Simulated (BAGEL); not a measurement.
# One shape, several levels: SiPH5O2 (SMILES O[SiH](O)P)

Wanted: a comparison of 3 runs (B3LYP/def2-SVP, PBE0/def2-SVP, RI-MP2/def2-SVP) of SiPH5O2. 

The results are computed with BAGEL 1.2.2.

1 further run of the same task is left out (it didn't finish).

### 1 The molecule

The species is SiPH5O2 (9 atoms), meant as a singlet with charge 0. As SMILES, `O[SiH](O)P`. The coordinates come from a GFN2-xTB relaxation. This is one conformer, not always the lowest.

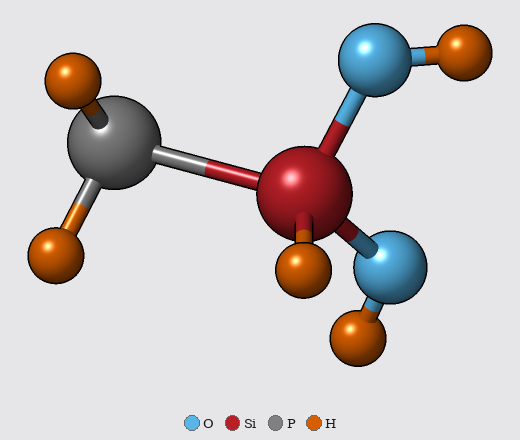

The structure, seen from a chosen angle (oxygen blue, silicon red, phosphorus grey, hydrogen orange).

### 2 A single-point energy at B3LYP/def2-SVP (density fitting with qzvpp-jkfit) (run 1)

dft.json reads:

```json
{ "bagel": [

{
  "title": "molecule",
  "basis": "svp",
  "df_basis": "qzvpp-jkfit",
  "angstrom": true,
  "geometry": [
    { "atom": "O", "xyz": [   -0.598440,    0.732470,   -1.513690 ] },
    { "atom": "Si", "xyz": [    0.207740,    0.343260,   -0.166420 ] },
    { "atom": "O", "xyz": [    1.601890,   -0.349340,   -0.656660 ] },
    { "atom": "P", "xyz": [   -1.084670,   -1.145630,    0.891320 ] },
    { "atom": "H", "xyz": [   -0.114980,    0.885170,   -2.321200 ] },
    { "atom": "H", "xyz": [    0.531970,    1.560420,    0.580470 ] },
    { "atom": "H", "xyz": [    2.142750,   -0.850900,   -0.055190 ] },
    { "atom": "H", "xyz": [   -2.132590,   -0.271040,    1.092610 ] },
    { "atom": "H", "xyz": [   -0.553670,   -0.904410,    2.148760 ] }
  ]
},
{ "title": "ks", "xc_func": "b3lyp" },
{ "title": "print", "file": "orbitals.molden", "orbitals": true }

]}
```

The run is started by

```bash
$ BAGEL_NUM_THREADS=1 BAGEL dft.json > dft.out
```

Output:

```text
* using 1 threads per process

  ===============================================================
  ===============================================================

  *** Geometry ***

  { "atom" : "O", "xyz" : [     -1.130888,      1.384168,     -2.860460 ] },
  { "atom" : "Si", "xyz" : [      0.392572,      0.648667,     -0.314488 ] },
  { "atom" : "O", "xyz" : [      3.027133,     -0.660157,     -1.240908 ] },
  { "atom" : "P", "xyz" : [     -2.049729,     -2.164927,      1.684351 ] },
  { "atom" : "H", "xyz" : [     -0.217281,      1.672729,     -4.386432 ] },
  { "atom" : "H", "xyz" : [      1.005278,      2.948766,      1.096929 ] },
  { "atom" : "H", "xyz" : [      4.049211,     -1.607968,     -0.104294 ] },
  { "atom" : "H", "xyz" : [     -4.030011,     -0.512191,      2.064734 ] },
  { "atom" : "H", "xyz" : [     -1.046285,     -1.709087,      4.060568 ] },

  Number of auxiliary basis functions:      500

  Since a DF basis is specified, we compute 2- and 3-index integrals:
    o Being stored without compression. Storage requirement is 0.032 GB

  Number of basis functions:       89
  Number of electrons      :       50

    * METHOD: MOLECULE                             0.34

  *** Kohn-Sham DFT ***

    * Removing 16290 points whose weight is below 1.00e-10
    * Grid points: 117864

  === Nuclear Repulsion ===
   232.6771551075

       - DIIS with orbital gradients will be used.

  === KS iteration (b3lyp / svp) ===
      0       -756.02182746          0.12716444           0.73
      1       -734.62900020          0.13403032           0.65
      2       -742.37590576          0.16376893           0.67
      3       -772.86939948          0.09087124           0.54
      4       -781.49336214          0.04516796           0.55
      5       -783.65410888          0.02911420           0.54
      6       -783.98676681          0.01475292           0.54
      7       -784.09076185          0.00394686           0.53
      8       -784.09797545          0.00170752           0.53
      9       -784.09974058          0.00053586           0.55
     10       -784.09989665          0.00010825           0.54
     11       -784.09990244          0.00004514           0.54
     12       -784.09990370          0.00000657           0.54
     13       -784.09990370          0.00000658           0.55
     14       -784.09990372          0.00000056           0.55
     15       -784.09990372          0.00000014           0.54
     16       -784.09990372          0.00000006           0.56
     17       -784.09990372          0.00000002           0.55
     18       -784.09990372          0.00000000           0.56
    * SCF iteration converged.

    * Permanent dipole moment:
           (   -0.619450,    -0.091308,    -0.199008) a.u.

    * METHOD: KS                                  11.71

    * METHOD: PRINT                                0.02

  ===============================================================
```

It took 12 s on 1 thread of Intel Xeon Platinum 8259CL at 2.50GHz (Skylake/Cascade Lake), shared host; peak memory 0.5 GiB.

### 3 A single-point energy at PBE0/def2-SVP (density fitting with qzvpp-jkfit) (run 2)

calc.json reads:

```json
{ "bagel": [

{
  "title": "molecule",
  "basis": "svp",
  "df_basis": "qzvpp-jkfit",
  "angstrom": true,
  "geometry": [
    { "atom": "O", "xyz": [   -0.598440,    0.732470,   -1.513690 ] },
    { "atom": "Si", "xyz": [    0.207740,    0.343260,   -0.166420 ] },
    { "atom": "O", "xyz": [    1.601890,   -0.349340,   -0.656660 ] },
    { "atom": "P", "xyz": [   -1.084670,   -1.145630,    0.891320 ] },
    { "atom": "H", "xyz": [   -0.114980,    0.885170,   -2.321200 ] },
    { "atom": "H", "xyz": [    0.531970,    1.560420,    0.580470 ] },
    { "atom": "H", "xyz": [    2.142750,   -0.850900,   -0.055190 ] },
    { "atom": "H", "xyz": [   -2.132590,   -0.271040,    1.092610 ] },
    { "atom": "H", "xyz": [   -0.553670,   -0.904410,    2.148760 ] }
  ]
},
{
  "title": "ks",
  "xc_func": "pbe0"
},
{
  "title": "print",
  "file": "orbitals.molden",
  "orbitals": true
}

]}
```

The run is started by

```bash
$ BAGEL_NUM_THREADS=1 BAGEL calc.json > calc.out
```

Output:

```text
* using 1 threads per process

  ===============================================================
  ===============================================================

  *** Geometry ***

  { "atom" : "O", "xyz" : [     -1.130888,      1.384168,     -2.860460 ] },
  { "atom" : "Si", "xyz" : [      0.392572,      0.648667,     -0.314488 ] },
  { "atom" : "O", "xyz" : [      3.027133,     -0.660157,     -1.240908 ] },
  { "atom" : "P", "xyz" : [     -2.049729,     -2.164927,      1.684351 ] },
  { "atom" : "H", "xyz" : [     -0.217281,      1.672729,     -4.386432 ] },
  { "atom" : "H", "xyz" : [      1.005278,      2.948766,      1.096929 ] },
  { "atom" : "H", "xyz" : [      4.049211,     -1.607968,     -0.104294 ] },
  { "atom" : "H", "xyz" : [     -4.030011,     -0.512191,      2.064734 ] },
  { "atom" : "H", "xyz" : [     -1.046285,     -1.709087,      4.060568 ] },

  Number of auxiliary basis functions:      500

  Since a DF basis is specified, we compute 2- and 3-index integrals:
    o Being stored without compression. Storage requirement is 0.032 GB

  Number of basis functions:       89
  Number of electrons      :       50

    * METHOD: MOLECULE                             0.37

  *** Kohn-Sham DFT ***

    * Removing 16290 points whose weight is below 1.00e-10
    * Grid points: 117864

  === Nuclear Repulsion ===
   232.6771551075

       - DIIS with orbital gradients will be used.

  === KS iteration (pbe0 / svp) ===
      0       -755.60061122          0.12696775           0.72
      1       -734.64819085          0.13471158           0.69
      2       -743.01112481          0.15771805           0.67
      3       -774.08589100          0.08360866           0.55
      4       -782.87900603          0.03443969           0.55
      5       -783.40642338          0.01757048           0.52
      6       -783.59291293          0.01008895           0.52
      7       -783.64711996          0.00197546           0.52
      8       -783.64854852          0.00145810           0.54
      9       -783.64969736          0.00033807           0.53
     10       -783.64975789          0.00009013           0.52
     11       -783.64976236          0.00001070           0.53
     12       -783.64976239          0.00000516           0.52
     13       -783.64976240          0.00000227           0.53
     14       -783.64976240          0.00000061           0.52
     15       -783.64976240          0.00000027           0.52
     16       -783.64976240          0.00000004           0.52
     17       -783.64976240          0.00000001           0.53
     18       -783.64976240          0.00000000           0.56
    * SCF iteration converged.

    * Permanent dipole moment:
           (   -0.628266,    -0.136111,    -0.225106) a.u.

    * METHOD: KS                                  11.61

    * METHOD: PRINT                                0.02

  ===============================================================
```

Run time: 12 s. Hardware: 1 thread of Intel Xeon Platinum 8259CL at 2.50GHz (Skylake/Cascade Lake), shared host; peak memory 0.5 GiB.

### 4 The energy at RI-MP2/def2-SVP (density fitting with qzvpp-jkfit) (run 3)

input.json reads:

```json
{ "bagel": [

{
  "title": "molecule",
  "basis": "svp",
  "df_basis": "qzvpp-jkfit",
  "angstrom": true,
  "geometry": [
    { "atom": "O", "xyz": [   -0.598440,    0.732470,   -1.513690 ] },
    { "atom": "Si", "xyz": [    0.207740,    0.343260,   -0.166420 ] },
    { "atom": "O", "xyz": [    1.601890,   -0.349340,   -0.656660 ] },
    { "atom": "P", "xyz": [   -1.084670,   -1.145630,    0.891320 ] },
    { "atom": "H", "xyz": [   -0.114980,    0.885170,   -2.321200 ] },
    { "atom": "H", "xyz": [    0.531970,    1.560420,    0.580470 ] },
    { "atom": "H", "xyz": [    2.142750,   -0.850900,   -0.055190 ] },
    { "atom": "H", "xyz": [   -2.132590,   -0.271040,    1.092610 ] },
    { "atom": "H", "xyz": [   -0.553670,   -0.904410,    2.148760 ] }
  ]
},
{
  "title": "hf"
},
{
  "title": "mp2",
  "ncore": 12
}

]}
```

The run is started by

```bash
$ BAGEL_NUM_THREADS=1 BAGEL input.json > input.out
```

Output:

```text
* using 1 threads per process

  ===============================================================
  ===============================================================

  *** Geometry ***

  { "atom" : "O", "xyz" : [     -1.130888,      1.384168,     -2.860460 ] },
  { "atom" : "Si", "xyz" : [      0.392572,      0.648667,     -0.314488 ] },
  { "atom" : "O", "xyz" : [      3.027133,     -0.660157,     -1.240908 ] },
  { "atom" : "P", "xyz" : [     -2.049729,     -2.164927,      1.684351 ] },
  { "atom" : "H", "xyz" : [     -0.217281,      1.672729,     -4.386432 ] },
  { "atom" : "H", "xyz" : [      1.005278,      2.948766,      1.096929 ] },
  { "atom" : "H", "xyz" : [      4.049211,     -1.607968,     -0.104294 ] },
  { "atom" : "H", "xyz" : [     -4.030011,     -0.512191,      2.064734 ] },
  { "atom" : "H", "xyz" : [     -1.046285,     -1.709087,      4.060568 ] },

  Number of auxiliary basis functions:      500

  Since a DF basis is specified, we compute 2- and 3-index integrals:
    o Being stored without compression. Storage requirement is 0.032 GB

  Number of basis functions:       89
  Number of electrons      :       50

    * METHOD: MOLECULE                             0.35

  *** RHF ***

  === Nuclear Repulsion ===
   232.6771551075

      * DIIS with orbital gradients will be used.

  === RHF iteration (svp) ===
      0       -781.81344933          0.02098895           0.10
      1       -781.98294003          0.01345885           0.09
      2       -782.07578066          0.00123823           0.09
      3       -782.07738919          0.00019588           0.10
      4       -782.07743817          0.00006065           0.10
      5       -782.07744254          0.00002429           0.09
      6       -782.07744312          0.00000626           0.09
      7       -782.07744317          0.00000137           0.10
      8       -782.07744317          0.00000037           0.10
      9       -782.07744317          0.00000012           0.10
     10       -782.07744317          0.00000005           0.10
     11       -782.07744317          0.00000001           0.09
     12       -782.07744317          0.00000001           0.09
    * SCF iteration converged.

    * Permanent dipole moment:
           (   -0.651638,    -0.142095,    -0.303429) a.u.

    * METHOD: HF                                   1.47

  *** RHF ***

  === Nuclear Repulsion ===
   232.6771551075

      * DIIS with orbital gradients will be used.

  === RHF iteration (svp) ===
      0       -782.07744317          0.00000000           0.09
    * SCF iteration converged.

    * Permanent dipole moment:
           (   -0.651638,    -0.142095,    -0.303429) a.u.

  === DF-MP2 calculation ===

    * freezing 12 orbitals
    * 3-index integral transformation done
    * assembly done

      MP2 correlation energy:   -0.5880542225      0.05

      MP2 total energy:       -782.6654973938

    * METHOD: MP2                                  0.26

  ===============================================================
```

It took 2.4 s on 1 thread of Intel Xeon Platinum 8259CL at 2.50GHz (Skylake/Cascade Lake), shared host; peak memory 0.13 GiB.

### 5 Overview of the runs

```csv
run,level,frozen core orbitals,energy (Eh),dipole moment (D),HOMO energy (eV),LUMO energy (eV),wall time
1,B3LYP/def2-SVP (density fitting with qzvpp-jkfit),–,-784.099904,1.67,-6.96,0.52,12 s
2,PBE0/def2-SVP (density fitting with qzvpp-jkfit),–,-783.649762,1.73,-7.22,0.71,12 s
3,RI-MP2/def2-SVP (density fitting with qzvpp-jkfit),12,-782.665497,–,–,–,2.4 s
```

### 6 Summary of results

```
                                           quantity          value
                                run 3: total energy  -782.66550 Eh
run 3: correlation energy (12 core orbitals frozen)     -588.1 mEh
```

In words: Totals of different functionals can't be ranked against each other. All runs together took 27 s, the longest 12 s.
